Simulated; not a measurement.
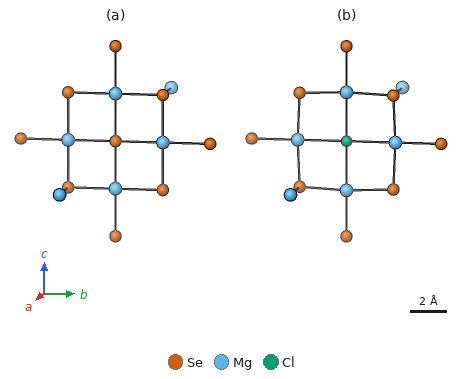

Left: perfect MgSe. Right: the same region with one point defect, after relaxing the atoms in a supercell of 64 sites. The picture is a ball-and-stick view of the atoms within 6.0 Å of one point, in a slice 4.2 Å thick across the line of sight, seen slightly off an axis.

All numbers below come from DFT, PBEsol, PAW, plane waves. (plane-wave cutoff 420 eV; k-point mesh 1 × 1 × 1; mesh shifted by (0.25, 0.25, 0.25); no spin polarisation) Fermi-Dirac smearing of 0.01 eV. A uniform background neutralises the charged cell. The axes drawn are those of the host's conventional cell.

**Which defect is it?**

A selenium atom is replaced by chlorine.

The charge state of the cell is +1.

**How does the lattice respond?**

In the host the Se atom has 6 Mg at 2.72 Å; the Cl atom ends with 6 Mg at 2.80 to 2.82 Å. Of the host's atoms, a magnesium atom moves furthest from its site, by 0.09 Å.

Limits of the set-up: the cell is charged, on a uniform background, and energies carry no finite-size correction.

Timing: the PBEsol relaxation behind this (64 atoms in its input) took 5.6 s (wall time) on one NVIDIA GB300 GPU, with 8 threads of Arm Neoverse V2. The command was `dft run in.yaml --threads 8 --pin off --max-ram 118750MiB --runs-dir r --events-out ev --progress --plain --backend cuda --devices 0,`. The machine was shared, and the program was a development build.
